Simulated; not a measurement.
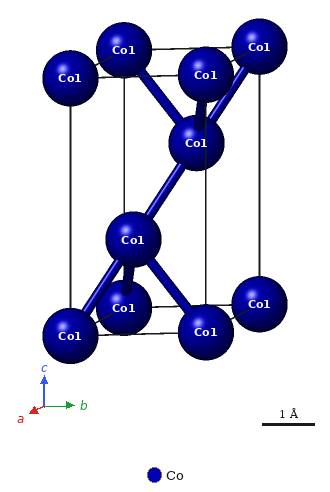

**Figure 1.** The input geometry (ball-and-stick view of the cell 3 times as large as that of the calculation, set on its symmetry axes, seen slightly off an axis; atoms are numbered from 1 in the order of the input). Near neighbours in the crystal (not all of them lie inside the picture): Co has 6 Co at 2.30 Å.

## Geometry relaxation, with input and output: Co (part 1 of 2)

The run: geometry relaxation of Co (R-3m, 1 atom in the cell). Method and program: DFT r2SCAN, scalar-relativistic, plane waves, PAW, spin-polarised.

The structure was made by swapping elements on the sites of another compound; it need not be a known phase. It belongs to a series of runs on one base structure; here: alpha-mercury type (R-3m, No. 166). Figures and captions count atoms from 1; the log counts them from 0 in places.

The input
```yaml
crystal:
  lattice:
    - [1.3260657964, 0.7656044445, 1.7123874043]
    - [-1.3260657964, 0.7656044445, 1.7123874043]
    - [0.0, -1.531208889, 1.7123874043]
  atoms:
    - { symbol: Co, position: [0.0, 0.0, 0.0], spin: 2.09 }
basis:
  ecutwfc: 500
kpoints:
  mp_grid: { grid: [9, 9, 9] }
hamiltonian:
  xc: r2scan
scf:
  occupations: { method: gaussian, width: 0.1 }
  lower_state_search: "off"
output:
  forces: true
  stress: true
  eigenvalues: true
  populations: true
magnetization:
  spin_polarized: true
relax:
  adjacent_minimum: "off"
  f_tol: 0.04
  max_steps: 70
  cell: { stress_tol: 0.4 }
```

The program's output
```
Engine: dft, aarch64-unknown-linux-gnu
Pseudopotentials: kind: paw
Pseudopotential: Co, paw, valence charge 17, recommended cutoff 500 eV (meta_gga), Co.paw
Functional definition: r2SCAN
  parameter k0 = 0.174
  parameter k1 = 0.065
  parameter a1 = 4.9479
  exchange = r2scan_x(k0 = k0, k1 = k1, a1 = a1)
  correlation = r2scan_c
Crystal: 1 atoms, lattice volume = 10.431 Å³
Basis set: ecut = 500 eV, 265 PW (Γ), exchange–correlation on 72×72×72 points (64 copies of the dense FFT grid, shifted against one another)
Bands: 14, of which v1, the nominal top of the filled ones, is band 9 counted from 1 (8 counted from 0)
Symmetry: 12 space group operations
Space group: R-3m (ITA 166), of the structure as read, at distance tolerance 2.2e-5 Å
Magnetic group: BNS 166.97 (UNI 1327), of the structure as read, at distance tolerance 2.2e-5 Å
k-points: 85 of 729
Non-local potential: Co, projectors of the file, l = 0: 3, l = 1: 2, l = 2: 3, l = 3: 1
PAW form: soft (Blöchl's): semilocal exchange-correlation on the pseudo side does not see the compensation charge
PAW frozen core: Co, regenerated for the run's functional (the file was generated under x = pbe(κ = 0.804, μ = 0.2195149727645171), c = pbe(β = 0.06672455060314922))
PAW one-centre angular grid: Co, 590 points (default); XC on 160 Gauss nodes
Initial density: superposition of atomic densities (chi_scale 0.1, normalization cell)
Starting moments: Σ|m| = 2.09 μB on 1 of 1 site
Initial wavefunctions: pseudopotential atomic-orbital guess
Functional: x = r2scan, c = r2scan; τ floored in thin density (d = 2e-4 eV/Å³)
iter 1 solved again at ethr=3.41e-4 eV; its pass at ethr=3.10e-3 eV (dr2=5.79e-2 eV) is discarded
SCF iter   1: F=-5131.127081 eV  HF=-5130.870540 eV  |F-HF|=2.57e-1  |Δ(HF+E_count)|=         —  Δρ=4.38e-2 (↑2.38e-2 ↓4.38e-2)  dr2=5.79e-2  dr2_τ=5.14e-2  dr2_m=9.25e-2  M=1.800 μB ∫|m|=1.844 μB  β_m=0.30  ethr=3.41e-4  ⟨swp⟩=1.0  Hψ=16860  notcnv=0
preconditioner: auto → none  [metal: Δε(μ)=0.014 eV  Ē_g=17.296 eV  σ=0.100 eV  W_gap=0.08  n_scr=0 (ndim 8)  ℏωp=34.5 eV  f_vac=0.000  D(μ)=1.22/eV (n_scr^D=14)]
SCF iter   2: F=-5131.170872 eV  HF=-5131.040973 eV  |F-HF|=1.30e-1  |Δ(HF+E_count)|=   1.70e-1  Δρ=2.48e-2 (↑2.48e-2 ↓2.48e-2)  dr2=1.11e-2  dr2_τ=3.88e-3  dr2_m=5.23e-2  M=1.779 μB ∫|m|=1.859 μB  β_m=0.30  ethr=3.41e-4  ⟨swp⟩=2.4  Hψ=4984  notcnv=0  κ⁻¹=1.0e0(r=1)
SCF iter   3: F=-5131.189639 eV  HF=-5131.108948 eV  |F-HF|=8.07e-2  |Δ(HF+E_count)|=   6.80e-2  Δρ=2.24e-2 (↑1.74e-2 ↓2.24e-2)  dr2=5.45e-3  dr2_τ=1.65e-3  dr2_m=3.50e-2  M=1.780 μB ∫|m|=1.888 μB  β_m=0.30  ethr=6.55e-5  ⟨swp⟩=2.2  Hψ=5102  notcnv=0  κ⁻¹=1.6e-2(r=2)
SCF iter   4: F=-5131.202266 eV  HF=-5131.158101 eV  |F-HF|=4.42e-2  |Δ(HF+E_count)|=   4.92e-2  Δρ=1.70e-2 (↑1.70e-2 ↓1.53e-2)  dr2=5.20e-4  dr2_τ=1.06e-3  dr2_m=2.48e-2  M=1.778 μB ∫|m|=1.912 μB  β_m=1.00  ethr=3.21e-5  ⟨swp⟩=2.0  Hψ=5676  notcnv=0  defer=37  κ⁻¹=5.1e-4(r=3)
SCF iter   5: F=-5131.214559 eV  HF=-5131.195193 eV  |F-HF|=1.94e-2  |Δ(HF+E_count)|=   3.71e-2  Δρ=7.29e-3 (↑7.29e-3 ↓6.68e-3)  dr2=1.70e-4  dr2_τ=5.17e-5  dr2_m=4.47e-3  M=1.769 μB ∫|m|=1.968 μB  β_m=1.00  ethr=3.06e-6  ⟨swp⟩=2.8  Hψ=5762  notcnv=0  defer=71  κ⁻¹=5.0e-4(r=4)
SCF iter   6: F=-5131.216990 eV  HF=-5131.202763 eV  |F-HF|=1.42e-2  |Δ(HF+E_count)|=   7.57e-3  Δρ=3.15e-3 (↑3.15e-3 ↓2.63e-3)  dr2=8.64e-5  dr2_τ=6.59e-6  dr2_m=6.98e-4  M=1.771 μB ∫|m|=1.989 μB  β_m=1.00  ethr=9.98e-7  ⟨swp⟩=2.1  Hψ=5145  notcnv=0  defer=73  κ⁻¹=1.1e-5(r=5)
SCF iter   7: F=-5131.218003 eV  HF=-5131.208969 eV  |F-HF|=9.03e-3  |Δ(HF+E_count)|=   6.21e-3  Δρ=2.28e-3 (↑9.44e-4 ↓2.28e-3)  dr2=1.36e-4  dr2_τ=1.80e-6  dr2_m=2.03e-4  M=1.774 μB ∫|m|=2.000 μB  β_m=1.20  ethr=5.08e-7  ⟨swp⟩=2.0  Hψ=3779  notcnv=0  defer=75
Mixer restart at iter 7: flushing history
spin-set hold released at iteration 7 (site moments contracting): the magnetisation degrees of freedom join the quasi-Newton model from the next iteration; the mixer history was flushed
SCF iter   8: F=-5131.218613 eV  HF=-5131.212921 eV  |F-HF|=5.69e-3  |Δ(HF+E_count)|=   3.95e-3  Δρ=1.17e-3 (↑8.61e-4 ↓1.17e-3)  dr2=3.89e-5  dr2_τ=1.34e-6  dr2_m=4.62e-5  M=1.777 μB ∫|m|=2.007 μB  β_m=1.20  ethr=5.08e-7  ⟨swp⟩=2.0  Hψ=3741  notcnv=0  defer=75  κ⁻¹=1.0e0(r=1)
SCF iter   9: F=-5131.219112 eV  HF=-5131.216671 eV  |F-HF|=2.44e-3  |Δ(HF+E_count)|=   3.75e-3  Δρ=1.06e-3 (↑6.72e-4 ↓1.06e-3)  dr2=3.98e-5  dr2_τ=1.12e-6  dr2_m=2.67e-5  M=1.780 μB ∫|m|=2.014 μB  β_m=1.20  ethr=2.29e-7  ⟨swp⟩=2.0  Hψ=3727  notcnv=0  defer=78  κ⁻¹=5.2e-2(r=2)
SCF iter  10: F=-5131.219570 eV  HF=-5131.219436 eV  |F-HF|=1.34e-4  |Δ(HF+E_count)|=   2.76e-3  Δρ=6.34e-4 (↑4.85e-4 ↓6.34e-4)  dr2=1.81e-5  dr2_τ=4.63e-7  dr2_m=3.35e-6  M=1.787 μB ∫|m|=2.026 μB  β_m=1.20  ethr=2.29e-7  ⟨swp⟩=2.1  Hψ=3785  notcnv=0  defer=79  κ⁻¹=1.1e-2(r=3)
SCF iter  11: F=-5131.219572 eV  HF=-5131.218701 eV  |F-HF|=8.71e-4  |Δ(HF+E_count)|=   7.36e-4  Δρ=2.30e-4 (↑2.30e-4 ↓2.16e-4)  dr2=1.99e-6  dr2_τ=1.99e-7  dr2_m=2.16e-6  M=1.797 μB ∫|m|=2.039 μB  β_m=1.20  ethr=1.07e-7  ⟨swp⟩=2.6  Hψ=4025  notcnv=0  defer=82  κ⁻¹=1.8e-3(r=4)
SCF iter  12: F=-5131.219650 eV  HF=-5131.219650 eV  |F-HF|=5.50e-7  |Δ(HF+E_count)|=   9.49e-4  Δρ=2.74e-4 (↑1.42e-4 ↓2.74e-4)  dr2=1.58e-6  dr2_τ=8.20e-8  dr2_m=3.94e-6  M=1.792 μB ∫|m|=2.031 μB  β_m=1.20  ethr=1.17e-8  ⟨swp⟩=3.0  Hψ=5080  notcnv=0  defer=84  κ⁻¹=9.7e-4(r=5)
SCF iter  13: F=-5131.219650 eV  HF=-5131.219638 eV  |F-HF|=1.19e-5  |Δ(HF+E_count)|=   1.20e-5  Δρ=1.13e-4 (↑5.81e-5 ↓1.13e-4)  dr2=5.14e-7  dr2_τ=2.96e-8  dr2_m=5.59e-7  M=1.791 μB ∫|m|=2.030 μB  β_m=1.20  ethr=9.27e-9  ⟨swp⟩=2.0  Hψ=3693  notcnv=0  defer=84  κ⁻¹=3.3e-4(r=6)
SCF iter  14: F=-5131.219651 eV  HF=-5131.219650 eV  |F-HF|=1.27e-6  |Δ(HF+E_count)|=   1.22e-5  Δρ=5.26e-5 (↑3.38e-5 ↓5.26e-5)  dr2=4.74e-8  dr2_τ=6.58e-9  dr2_m=1.44e-7  M=1.791 μB ∫|m|=2.031 μB  β_m=1.20  ethr=5.88e-10  ⟨swp⟩=5.7  Hψ=11494  notcnv=0  κ⁻¹=5.9e-5(r=7)
SCF iter  15: F=-5131.219651 eV  HF=-5131.219648 eV  |F-HF|=2.87e-6  |Δ(HF+E_count)|=   1.92e-6  Δρ=2.08e-5 (↑1.44e-5 ↓2.08e-5)  dr2=4.46e-9  dr2_τ=6.75e-10  dr2_m=2.41e-8  M=1.791 μB ∫|m|=2.030 μB  β_m=1.20  ethr=2.79e-10  ⟨swp⟩=6.1  Hψ=11258  notcnv=0  κ⁻¹=1.3e-5(r=8)
SCF iter  16: F=-5131.219652 eV  HF=-5131.219651 eV  |F-HF|=6.31e-8  |Δ(HF+E_count)|=   3.32e-6  Δρ=1.22e-5 (↑7.70e-6 ↓1.22e-5)  dr2=3.73e-9  dr2_τ=1.60e-10  dr2_m=8.10e-9  M=1.791 μB ∫|m|=2.031 μB  β_m=1.20  ethr=2.63e-11  ⟨swp⟩=5.3  Hψ=10705  notcnv=0  κ⁻¹=9.7e-6(r=8)
SCF iter  17: F=-5131.219652 eV  HF=-5131.219651 eV  |F-HF|=1.21e-7  |Δ(HF+E_count)|=   4.93e-8  Δρ=6.91e-6 (↑5.20e-6 ↓6.91e-6)  dr2=6.92e-10  dr2_τ=2.85e-11  dr2_m=3.06e-9  M=1.791 μB ∫|m|=2.031 μB  β_m=1.20  ethr=2.19e-11  ⟨swp⟩=4.8  Hψ=9164  notcnv=0  κ⁻¹=2.7e-6(r=8)
SCF iter  18: F=-5131.219652 eV  HF=-5131.219652 eV  |F-HF|=1.80e-9  |Δ(HF+E_count)|=   1.38e-7  Δρ=1.25e-6 (↑1.07e-6 ↓1.25e-6)  dr2=8.74e-11  dr2_τ=2.40e-12  dr2_m=1.98e-11  M=1.791 μB ∫|m|=2.031 μB  ethr=4.07e-12  ⟨swp⟩=3.9  Hψ=6511  notcnv=0
SCF 1 converged in 18 iterations: F = -5131.219652 eV  dr2 = 8.74e-11
  greatest PAW one-centre occupation: 1.004 electrons in one spin orbital (limit 2), on the Co atom at site 0 (counted from 0), in its partial waves of l = 1
relax step   1: F+E_penalty+E_count = -5131.21965156 eV  Δ(F+E_penalty+E_count) = +0.000e0 eV  max|allowed force component| = 0.000e0 eV/Å  Δτ_max = 0.0000 Å  P = +17.971 GPa  Ω = 10.431 Å³  (18 SCF iters, dr2 threshold 1.00e-7 eV, accepted)
Crystal: 1 atoms, lattice volume = 10.611 Å³
Initial density: handed on by an earlier stage of this run
Starting moments: Σ|m| = 2.09 μB on 1 of 1 site; this step starts from the density that it was given
Initial wavefunctions: those handed on with the density
iter 1 solved again at ethr=1.63e-5 eV; its pass at ethr=3.10e-3 eV (dr2=2.77e-3 eV) is discarded
```

The r2SCAN cell relaxation behind this needed 45 s (wall time) on one thread (processor not recorded). The program was a development build.
